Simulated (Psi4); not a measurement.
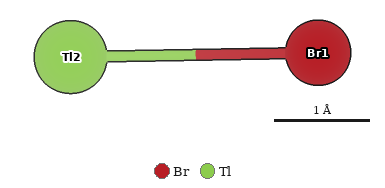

*The structure (ball-and-stick view, seen at a tilt; atoms are numbered from 1 in the order of the input). Sticks mark near contacts.*

Bond lengths as drawn: Br–Tl 2.62 Å.

# Run report: TlBr, excited-state calculation

TlBr, computed with TDA (PBE0)/def2-TZVP, RKS, core potentials def2 (Psi4 1.11).

Input file (calc.in):
```python
memory 1.6 GB

molecule {
  0 1
  Br     0.000000     0.000000     0.000000
  Tl     0.000000     0.000000     2.618191
  symmetry c1
}

set {
  basis def2-TZVP
  puream true
  scf_type pk
  dft_radial_points 99
  dft_spherical_points 590
  save_jk true
}

from psi4.driver.procrouting.response.scf_response import tdscf_excitations
e_tot, wfn = energy('pbe0', return_wfn=True)
states = tdscf_excitations(wfn, states=4, tda=True)
```

Launched with:
```bash
psi4 -i calc.in -o calc.out -n 1
```

What the program printed:
```
Psi4 1.11 release

   => Loading Basis Set <=

    Name: DEF2-TZVP
    Role: ORBITAL
    Keyword: BASIS

    !!!  WARNING: ECP capability is in beta. Please check occupations closely.  !!!

         ---------------------------------------------------------
                                   SCF
                              RKS Reference
                        1 Threads,   1525 MiB Core
         ---------------------------------------------------------

  ==> Geometry <==

    Molecular point group: c1
    Full point group: C_inf_v

    Geometry (in Angstrom), charge = 0, multiplicity = 1:

       Center              X                  Y                   Z               Mass
    ------------   -----------------  -----------------  -----------------  -----------------
         BR           0.000000000000     0.000000000000    -1.890369419383    78.918337600000
         TL           0.000000000000     0.000000000000     0.727821580617   204.974427800000

  Running in c1 symmetry.

  Rotational constants: A = ************  B =      0.04316  C =      0.04316 [cm^-1]
  Rotational constants: A = ************  B =   1293.87184  C =   1293.87184 [MHz]
  Nuclear repulsion =  148.554956396401195

  Charge       = 0
  Multiplicity = 1
  Electrons    = 56
  Nalpha       = 28
  Nbeta        = 28

  ==> Algorithm <==

  SCF Algorithm Type is PK.
  DIIS enabled.
  MOM disabled.
  Fractional occupation disabled.
  Guess Type is SAD.
  Energy threshold   = 1.00e-06
  Density threshold  = 1.00e-06
  Integral threshold = 1.00e-12

  ==> Primary Basis <==

  Basis Set: DEF2-TZVP
    Blend: DEF2-TZVP
    Number of shells: 32
    Number of basis functions: 98
    Number of Cartesian functions: 114
    Spherical Harmonics?: true
    Max angular momentum: 3

  Core potential: DEF2-TZVP
    Number of shells: 4
    Number of ECP primitives: 26
    Number of ECP core electrons: 60
    Max angular momentum: 3

  ==> DFT Potential <==

   => LibXC <=

    Version 7.1.2

   => Composite Functional: PBE0 <=

    PBE0 Hyb-GGA Exchange-Correlation Functional

    Deriv               =              1
    GGA                 =           TRUE
    Meta                =          FALSE

    Exchange Hybrid     =           TRUE
    MP2 Hybrid          =          FALSE

   => Exchange Functionals <=

    0.7500   Perdew, Burke & Ernzerhof

   => Exact (HF) Exchange <=

    0.2500               HF

   => Correlation Functionals <=

    1.0000   Perdew, Burke & Ernzerhof

   => LibXC Density Thresholds  <==

    XC_HYB_GGA_XC_PBEH:  1.00E-15

   => Molecular Quadrature <=

    Radial Scheme          =       TREUTLER
    Pruning Scheme         =           NONE
    Nuclear Scheme         =       TREUTLER

    Blocking Scheme        =         OCTREE
    BS radius alpha        =              1
    Pruning alpha          =              1
    Radial Points          =             99
    Spherical Points       =            590
    Total Points           =         108400
    Total Blocks           =            959
    Max Points             =            256
    Max Functions          =             93
    Weights Tolerance      =       1.00E-15

  ==> Integral Setup <==

  Using in-core PK algorithm.
   Calculation information:
      Number of atoms:                   2
      Number of AO shells:              32
      Number of primitives:             68
      Number of atomic orbitals:       114
      Number of basis functions:        98

      Integral cutoff                 1.00e-12
      Number of threads:                 1

  Performing in-core PK
  Using 23537052 doubles for integral storage.
  We computed 126089 shell quartets total.
  Whereas there are 139656 unique shell quartets.

  ==> DiskJK: Disk-Based J/K Matrices <==

    J tasked:                  Yes
    K tasked:                  Yes
    wK tasked:                  No
    Memory [MiB]:              908
    Schwarz Cutoff:          1E-12

  Cached 100.0% of DFT collocation blocks in 0.231 [GiB].

  Minimum eigenvalue in the overlap matrix is 9.3360146992E-03.
  Reciprocal condition number of the overlap matrix is 2.3924694553E-03.
    Using symmetric orthogonalization.

  ==> Pre-Iterations <==

  SCF Guess: Superposition of Atomic Densities via on-the-fly atomic UHF (no occupation information).

   -------------------------
    Irrep   Nso     Nmo
   -------------------------
     A         98      98
   -------------------------
    Total      98      98
   -------------------------

  ==> Iterations <==

                        Total Energy        Delta E     RMS |[F,P]|

   @RKS iter SAD: -2743.95315819726602   -2.74395e+03   0.00000e+00
   @RKS iter   1: -2746.00099041849126   -2.04783e+00   1.63418e-02 DIIS/ADIIS
   @RKS iter   2: -2745.65284466705407    3.48146e-01   1.81794e-02 DIIS/ADIIS
   @RKS iter   3: -2746.40768859775926   -7.54844e-01   2.83829e-03 DIIS/ADIIS
   @RKS iter   4: -2746.45777784197344   -5.00892e-02   7.58520e-04 DIIS/ADIIS
   @RKS iter   5: -2746.45931427442474   -1.53643e-03   2.26461e-04 DIIS/ADIIS
   @RKS iter   6: -2746.45967640486742   -3.62130e-04   3.40888e-05 DIIS
   @RKS iter   7: -2746.45967948980024   -3.08493e-06   1.71624e-05 DIIS
   @RKS iter   8: -2746.45968082913851   -1.33934e-06   2.22525e-06 DIIS
   @RKS iter   9: -2746.45968085634786   -2.72094e-08   5.92317e-07 DIIS
  Energy and wave function converged.

  ==> Post-Iterations <==

   Electrons on quadrature grid:
      Ntotal   =   55.9999994681 ; deviation = -5.319e-07

    Orbital Energies [Eh]
    ---------------------

    Doubly Occupied:

       1A   -483.206333     2A    -62.606782     3A    -56.378566
       4A    -56.377777     5A    -56.377777     6A     -8.725689
       7A     -6.531054     8A     -6.528361     9A     -6.528361
      10A     -5.066627    11A     -3.032290    12A     -3.032290
      13A     -3.025523    14A     -2.617620    15A     -2.616762
      16A     -2.616762    17A     -2.614560    18A     -2.614555
      19A     -0.742322    20A     -0.673537    21A     -0.673537
      22A     -0.667802    23A     -0.667802    24A     -0.659201
      25A     -0.419246    26A     -0.276165    27A     -0.276165
      28A     -0.266408

    Virtual:

      29A     -0.066465    30A     -0.066465    31A     -0.006301
      32A      0.081160    33A      0.081160    34A      0.099577
      35A      0.155860    36A      0.161828    37A      0.161828
      38A      0.186168    39A      0.186168    40A      0.190580
      41A      0.306711    42A      0.306711    43A      0.307215
      44A      0.352003    45A      0.352003    46A      0.414764
      47A      0.419799    48A      0.419799    49A      0.567331
      50A      0.567331    51A      0.627215    52A      0.684263
      53A      0.684263    54A      0.698775    55A      0.698775
      56A      0.782298    57A      0.804325    58A      0.804325
      59A      0.833893    60A      0.833893    61A      0.849781
      62A      0.849781    63A      0.873406    64A      1.086623
      65A      1.395688    66A      1.395689    67A      1.443610
      68A      1.443610    69A      1.463270    70A      1.576751
      71A      1.576751    72A      1.577061    73A      1.577061
      74A      1.671379    75A      1.671379    76A      1.672688
      77A      1.692273    78A      1.692273    79A      1.925594
      80A      2.079097    81A      2.079097    82A      2.104440
      83A      2.104440    84A      2.228190    85A      2.228190
      86A      2.275859    87A      2.730399    88A      4.059476
      89A      4.059490    90A      4.123670    91A      4.123670
      92A      4.163919    93A      7.506257    94A     34.785930
      95A     35.741042    96A     35.741042    97A     35.880013
      98A    129.221537

    Final Occupation by Irrep:
              A
    DOCC [    28 ]
    NA   [    28 ]
    NB   [    28 ]

  @RKS Final Energy: -2746.45968085634786

   => Energetics <=

    Nuclear Repulsion Energy =            148.5549563964011952
    One-Electron Energy =               -4182.4459159738262315
    Two-Electron Energy =                1367.5653005420456338
    DFT Exchange-Correlation Energy =     -80.1340218209684139
    Empirical Dispersion Energy =           0.0000000000000000
    VV10 Nonlocal Energy =                  0.0000000000000000
    Total Energy =                      -2746.4596808563478589

Computation Completed

Properties will be evaluated at   0.000000,   0.000000,   0.000000 [a0]

Properties computed using the SCF density matrix

 Multipole Moments:

 ------------------------------------------------------------------------------------
     Multipole            Electronic (a.u.)      Nuclear  (a.u.)        Total (a.u.)
 ------------------------------------------------------------------------------------

 L = 1.  Multiply by 2.5417464519 to convert [e a0] to [Debye]
 Dipole X            :         -0.0000015            0.0000000           -0.0000015
 Dipole Y            :         -0.0000000            0.0000000           -0.0000000
 Dipole Z            :         97.8761878          -96.1467642            1.7294236
 Magnitude           :                                                    1.7294236

 ------------------------------------------------------------------------------------

	total time  =          6 seconds =       0.10 minutes

******************************************************************************************
**********                               WARNING                                **********
**********       The names of excited state variables changed between 1.5       **********
**********     and 1.6. For a quick solution, remove the symmetry specifier     **********
**********   from the variable name. For full details, see 'Notes on Psivars'   **********
**********                        in the documentation.                         **********
******************************************************************************************

         ---------------------------------------------------------
                         TDSCF excitation energies
         ---------------------------------------------------------

  ==> Options <==

     Residual threshold  : 1.0000e-04
     Initial guess       : denominators
     Reference           : RHF
     Solver type         : TDA (Davidson)

  ==> Requested Excitations <==

      4 singlet states with A symmetry

  ==> Seeking the lowest 4 singlet states with A symmetry

                         Generalized Davidson Solver

  ==> Options <==

    Max number of iterations        = 60
    Eigenvector tolerance           = 1.0000e-04
    Max number of expansion vectors = 800

  => Iterations <=
                           Max[D[value]]     Max[|R|]   # vectors
  DavidsonSolver iter   1:   1.67233e-01  7.58968e-02     16
  DavidsonSolver iter   2:   3.67327e-03  1.01828e-02     20
  DavidsonSolver iter   3:   7.57333e-05  1.13461e-03     24
  DavidsonSolver iter   4:   7.31972e-07  1.57901e-04     27
  DavidsonSolver iter   5:   2.13316e-08  2.68406e-05     29      Converged

******************************************************************************************
**********                               WARNING                                **********
**********  Length-gauge rotatory strengths are **NOT** gauge-origin invariant  **********
******************************************************************************************

                                    Excitation Energy         Total Energy        Oscillator Strength             Rotatory Strength
     #   Sym: GS->ES (Trans)        au              eV              au          au (length)    au (velocity)    au (length)    au (velocity)
    ---- -------------------- --------------- --------------- --------------- --------------- --------------- --------------- ---------------
     1        A->A (1 A)       0.15902         4.32704        -2746.30066      0.0358          0.0026          0.0000         -0.0000
     2        A->A (1 A)       0.15902         4.32704        -2746.30066      0.0358          0.0026         -0.0000          0.0000
     3        A->A (1 A)       0.16507         4.49176        -2746.29461      0.0000          0.0000         -0.0000         -0.0000
     4        A->A (1 A)       0.16672         4.53657        -2746.29297      0.0000          0.0000          0.0000          0.0000

Contributing excitations
Only contributions with abs(coeff) > 1.00e-01 will be printed:

Excited State    1 (1 A):   0.15902 au   286.53 nm f = 0.0358
  Sums of squares: Xssq =  1.000000e+00
     28a  ->  29a     0.995353 (99.073%)

Excited State    2 (1 A):   0.15902 au   286.53 nm f = 0.0358
  Sums of squares: Xssq =  1.000000e+00
     28a  ->  30a    -0.995353 (99.073%)

Excited State    3 (1 A):   0.16507 au   276.03 nm f = 0.0000
  Sums of squares: Xssq =  1.000000e+00
     26a  ->  29a    -0.706001 (49.844%)
     27a  ->  30a    -0.706000 (49.844%)

Excited State    4 (1 A):   0.16672 au   273.30 nm f = 0.0000
  Sums of squares: Xssq =  1.000000e+00
     26a  ->  29a    -0.706131 (49.862%)
     27a  ->  30a     0.706132 (49.862%)

******************************************************************************************
**********                               WARNING                                **********
**********       The names of excited state variables changed between 1.5       **********
**********     and 1.6. For a quick solution, remove the symmetry specifier     **********
**********   from the variable name. For full details, see 'Notes on Psivars'   **********
**********                        in the documentation.                         **********
******************************************************************************************

    Psi4 run time: 0:00:14.19
```

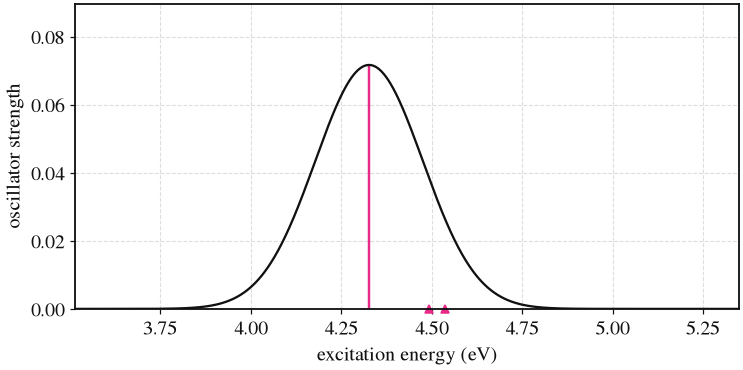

*Computed excitations as sticks (degenerate states added up, dark ones marked on the axis), with a Gaussian envelope of 0.35 eV full width at half maximum, scaled to the tallest.*

Of the 4 states the lowest lies at 4.33 eV (f = 0.036); the strongest line is at 4.33 eV, or 287 nm (f = 0.072, summed over 2 states that lie within 0.004 eV).

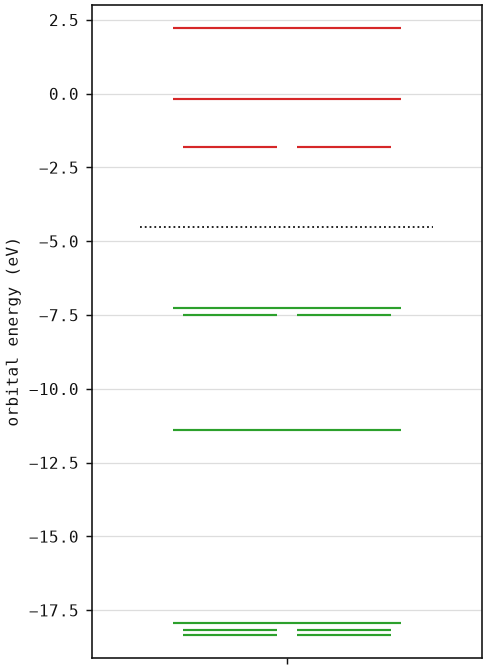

*Orbital energies near the frontier; the dotted line parts filled from empty levels, and levels within 0.02 eV of each other stand side by side.*

Highest filled −7.25 eV, lowest empty −1.81 eV, 5.44 eV apart.

Summary:

```csv
quantity,value
outcome,converged
total energy,−2746.459681 hartree
basis functions,98
HOMO,−7.25 eV
LUMO,−1.81 eV
dipole moment,4.40 D
lowest excitation,4.33 eV
hardware,"1 thread of Intel Xeon (Granite Rapids), 12 GiB of memory available, shared host"
wall time,16 s
peak memory,0.65 GiB
```
